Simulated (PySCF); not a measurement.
## Geometry relaxation, with input and output: SiO (charge +1)

- system: SiO, charge +1, multiplicity 6
- method: ROHF/cc-pvdz, optimize (PySCF 2.14.0)

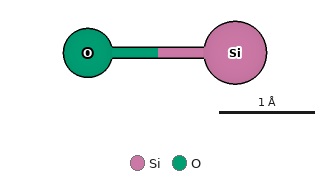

*The structure as given in the input (ball-and-stick view, seen on its broad side).*

Bond lengths as drawn: O–Si 1.55 Å.

## Key numbers

| quantity | value |
| --- | --- |
| outcome | converged |
| SCF energy at the first geometry | −363.153107 hartree |
| hardware | 1 CPU thread, shared host |
| wall time | 2.9 s |

## The input
```python
from pyscf import gto, scf
from pyscf.geomopt.geometric_solver import optimize

mol = gto.M(
    atom='Si 0 0 0; O 0 0 1.551',
    basis='cc-pvdz',
    charge=1,
    spin=5,
    verbose=3,
)
mf = scf.ROHF(mol)
mf = mf.newton()
mf.kernel()
mol_eq = optimize(mf, maxsteps=30)
print('optimised geometry (angstrom)')
print(mol_eq.tostring('raw'))
print('orbital energies (hartree):', mf.mo_energy[..., max(0, mol.nelec[1]-3):mol.nelec[0]+3].round(4))
```

Launched with:
```bash
OMP_NUM_THREADS=1 python input.py
```

## Log
```
converged SCF energy = -363.153106821418
input.py

Current date and time:

#|     Arguments passed to driver run_optimizer():      |#
customengine              <pyscf.geomopt.geometric_solver.PySCFEngine object>
logIni                    [file]
maxiter                   30
----------------------------------------------------------
Custom engine selected.
Bonds will be generated from interatomic distances less than 1.20 times sum of covalent radii
6 internal coordinates being used (instead of 6 Cartesians)
Internal coordinate system (atoms numbered from 1):
Distance 1-2
Translation-X 1-2
Translation-Y 1-2
Translation-Z 1-2
Rotation-A 1-2
Rotation-B 1-2
Rotation-C 1-2
<class 'geometric.internal.Distance'> : 1
<class 'geometric.internal.TranslationX'> : 1
<class 'geometric.internal.TranslationY'> : 1
<class 'geometric.internal.TranslationZ'> : 1
<class 'geometric.internal.RotationA'> : 1
<class 'geometric.internal.RotationB'> : 1
<class 'geometric.internal.RotationC'> : 1
> ===== Optimization Info: ====
> Job type: Energy minimization
> Maximum number of optimization cycles: 30
> Initial / maximum trust radius (Angstrom): 0.100 / 0.300
> Convergence Criteria:
> Will converge when all 5 criteria are reached:
>  |Delta-E| < 1.00e-06
>  RMS-Grad  < 3.00e-04
>  Max-Grad  < 4.50e-04
>  RMS-Disp  < 1.20e-03
>  Max-Disp  < 1.80e-03
> === End Optimization Info ===

Geometry optimization cycle 1
Cartesian coordinates (Angstrom)
 Atom        New coordinates             dX        dY        dZ
  Si   0.000000   0.000000   0.000000    0.000000  0.000000  0.000000
   O   0.000000   0.000000   1.551000    0.000000  0.000000  0.000000

WARN: Mole.unit (angstrom) is changed to Bohr

converged SCF energy = -363.153106821444
--------------- SecondOrderROHF_Scanner gradients ---------------
         x                y                z
0 Si     0.0000000000    -0.0000000000     0.3082763065
1 O    -0.0000000000     0.0000000000    -0.3082763065
----------------------------------------------
cycle 1: E = -363.153106821  dE = -363.153  norm(grad) = 0.435969
Step    0 : Gradient = 3.083e-01/3.083e-01 (rms/max) Energy = -363.1531068214
Hessian Eigenvalues: 5.00000e-02 5.00000e-02 5.00000e-02 ... 5.00000e-02 5.00000e-02 6.19938e-01

Geometry optimization cycle 2
Cartesian coordinates (Angstrom)
 Atom        New coordinates             dX        dY        dZ
  Si  -0.000000   0.000000  -0.100000   -0.000000  0.000000 -0.100000
   O   0.000000  -0.000000   1.651000    0.000000 -0.000000  0.100000
converged SCF energy = -363.228110825509
--------------- SecondOrderROHF_Scanner gradients ---------------
         x                y                z
0 Si     0.0000000000    -0.0000000000     0.1144379606
1 O    -0.0000000000     0.0000000000    -0.1144379606
----------------------------------------------
cycle 2: E = -363.228110826  dE = -0.075004  norm(grad) = 0.16184
Step    1 : Displace = 1.000e-01/1.000e-01 (rms/max) Trust = 1.000e-01 (=) Grad = 1.144e-01/1.144e-01 (rms/max) E (change) = -363.2281108255 (-7.500e-02) Quality = 1.038
Hessian Eigenvalues: 5.00000e-02 5.00000e-02 5.00000e-02 ... 5.00000e-02 5.00000e-02 5.12874e-01

Geometry optimization cycle 3
Cartesian coordinates (Angstrom)
 Atom        New coordinates             dX        dY        dZ
  Si   0.000000   0.000000  -0.159038    0.000000  0.000000 -0.059038
   O  -0.000000  -0.000000   1.710038   -0.000000 -0.000000  0.059038
converged SCF energy = -363.246535683358
--------------- SecondOrderROHF_Scanner gradients ---------------
         x                y                z
0 Si     0.0000000000    -0.0000000000     0.0554743152
1 O    -0.0000000000     0.0000000000    -0.0554743152
----------------------------------------------
cycle 3: E = -363.246535683  dE = -0.0184249  norm(grad) = 0.0784525
Step    2 : Displace = 5.904e-02/5.904e-02 (rms/max) Trust = 1.414e-01 (+) Grad = 5.547e-02/5.547e-02 (rms/max) E (change) = -363.2465356834 (-1.842e-02) Quality = 1.443
Hessian Eigenvalues: 5.00000e-02 5.00000e-02 5.00000e-02 ... 5.00000e-02 5.00000e-02 2.64256e-01

Geometry optimization cycle 4
Cartesian coordinates (Angstrom)
 Atom        New coordinates             dX        dY        dZ
  Si  -0.000000  -0.000000  -0.214582   -0.000000 -0.000000 -0.055544
   O   0.000000   0.000000   1.765582    0.000000  0.000000  0.055544
converged SCF energy = -363.254306072858
--------------- SecondOrderROHF_Scanner gradients ---------------
         x                y                z
0 Si     0.0000000000     0.0000000000     0.0212965690
1 O    -0.0000000000    -0.0000000000    -0.0212965690
----------------------------------------------
cycle 4: E = -363.254306073  dE = -0.00777039  norm(grad) = 0.0301179
Step    3 : Displace = 5.554e-02/5.554e-02 (rms/max) Trust = 2.000e-01 (+) Grad = 2.130e-02/2.130e-02 (rms/max) E (change) = -363.2543060729 (-7.770e-03) Quality = 1.334
Hessian Eigenvalues: 5.00000e-02 5.00000e-02 5.00000e-02 ... 5.00000e-02 5.00000e-02 1.62808e-01

Geometry optimization cycle 5
Cartesian coordinates (Angstrom)
 Atom        New coordinates             dX        dY        dZ
  Si  -0.000000  -0.000000  -0.249192    0.000000 -0.000000 -0.034610
   O   0.000000   0.000000   1.800192   -0.000000  0.000000  0.034610
converged SCF energy = -363.256117849014
--------------- SecondOrderROHF_Scanner gradients ---------------
         x                y                z
0 Si    -0.0000000000     0.0000000000     0.0071648673
1 O     0.0000000000    -0.0000000000    -0.0071648673
----------------------------------------------
cycle 5: E = -363.256117849  dE = -0.00181178  norm(grad) = 0.0101327
Step    4 : Displace = 3.461e-02/3.461e-02 (rms/max) Trust = 2.828e-01 (+) Grad = 7.165e-03/7.165e-03 (rms/max) E (change) = -363.2561178490 (-1.812e-03) Quality = 1.301
Hessian Eigenvalues: 5.00000e-02 5.00000e-02 5.00000e-02 ... 5.00000e-02 5.00000e-02 1.08034e-01

Geometry optimization cycle 6
Cartesian coordinates (Angstrom)
 Atom        New coordinates             dX        dY        dZ
  Si   0.000000  -0.000000  -0.266740    0.000000 -0.000000 -0.017548
   O  -0.000000   0.000000   1.817740   -0.000000  0.000000  0.017548
converged SCF energy = -363.256403148217
--------------- SecondOrderROHF_Scanner gradients ---------------
         x                y                z
0 Si     0.0000000000    -0.0000000000     0.0015996186
1 O    -0.0000000000     0.0000000000    -0.0015996186
----------------------------------------------
cycle 6: E = -363.256403148  dE = -0.000285299  norm(grad) = 0.0022622
Step    5 : Displace = 1.755e-02/1.755e-02 (rms/max) Trust = 3.000e-01 (+) Grad = 1.600e-03/1.600e-03 (rms/max) E (change) = -363.2564031482 (-2.853e-04) Quality = 1.201
Hessian Eigenvalues: 5.00000e-02 5.00000e-02 5.00000e-02 ... 5.00000e-02 5.00000e-02 8.39146e-02

Geometry optimization cycle 7
Cartesian coordinates (Angstrom)
 Atom        New coordinates             dX        dY        dZ
  Si   0.000000  -0.000000  -0.271783    0.000000  0.000000 -0.005044
   O  -0.000000   0.000000   1.822783   -0.000000 -0.000000  0.005044
converged SCF energy = -363.256419918149
--------------- SecondOrderROHF_Scanner gradients ---------------
         x                y                z
0 Si     0.0000000000    -0.0000000000     0.0001721037
1 O    -0.0000000000     0.0000000000    -0.0001721037
----------------------------------------------
cycle 7: E = -363.256419918  dE = -1.67699e-05  norm(grad) = 0.000243391
Step    6 : Displace = 5.044e-03/5.044e-03 (rms/max) Trust = 3.000e-01 (=) Grad = 1.721e-04/1.721e-04 (rms/max) E (change) = -363.2564199181 (-1.677e-05) Quality = 1.100
Hessian Eigenvalues: 5.00000e-02 5.00000e-02 5.00000e-02 ... 5.00000e-02 5.00000e-02 7.48862e-02

Geometry optimization cycle 8
Cartesian coordinates (Angstrom)
 Atom        New coordinates             dX        dY        dZ
  Si  -0.000000  -0.000000  -0.272392   -0.000000  0.000000 -0.000608
   O   0.000000   0.000000   1.823392    0.000000 -0.000000  0.000608
converged SCF energy = -363.25642012141
--------------- SecondOrderROHF_Scanner gradients ---------------
         x                y                z
0 Si    -0.0000000000    -0.0000000000     0.0000054000
1 O     0.0000000000     0.0000000000    -0.0000054000
----------------------------------------------
cycle 8: E = -363.256420121  dE = -2.03261e-07  norm(grad) = 7.63682e-06
```

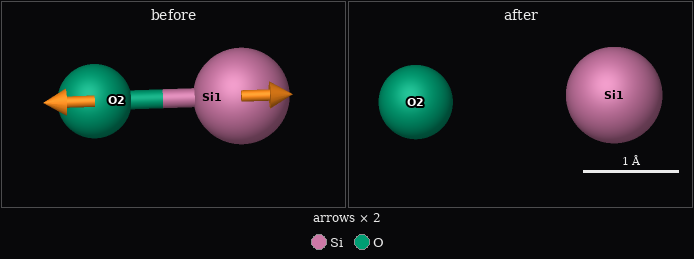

*Before (left) and after (right) the relaxation, at one scale (ball-and-stick view, seen at a tilt). The orange arrows give the displacements, magnified 2 times.*

The largest moves after the best rigid fit, 0.27 Å, are those of Si1 and O2. Largest moves by element: O 0.27 Å, Si 0.27 Å. Among the contacts that change: Si1–O2 1.551 → 2.096 Å. (Atoms are counted from 1 in the order of the input.)

```
Step    7 : Displace = 6.081e-04/6.081e-04 (rms/max) Trust = 3.000e-01 (=) Grad = 5.400e-06/5.400e-06 (rms/max) E (change) = -363.2564201214 (-2.033e-07) Quality = 1.028
Hessian Eigenvalues: 5.00000e-02 5.00000e-02 5.00000e-02 ... 5.00000e-02 5.00000e-02 7.48862e-02
Converged! =D

    #| If this code has benefited your research, please support us by citing: |#
    #| Wang, L.-P.; Song, C.C. (2016) "Geometry optimization made simple with |#
    #| translation and rotation coordinates", J. Chem, Phys. 144, 214108.     |#
    #|                                     |#
optimised geometry (angstrom)
Si         -0.00000000       -0.00000000       -0.27239155
O           0.00000000        0.00000000        1.82339155
orbital energies (hartree): [-4.5768 -1.7816 -1.1157 -0.7468 -0.7468 -0.5698 -0.3251 -0.3251 -0.0907
  0.1585  0.2031]
```

Hardware: one thread of Intel Xeon Platinum 8488C. The machine was shared with other jobs.
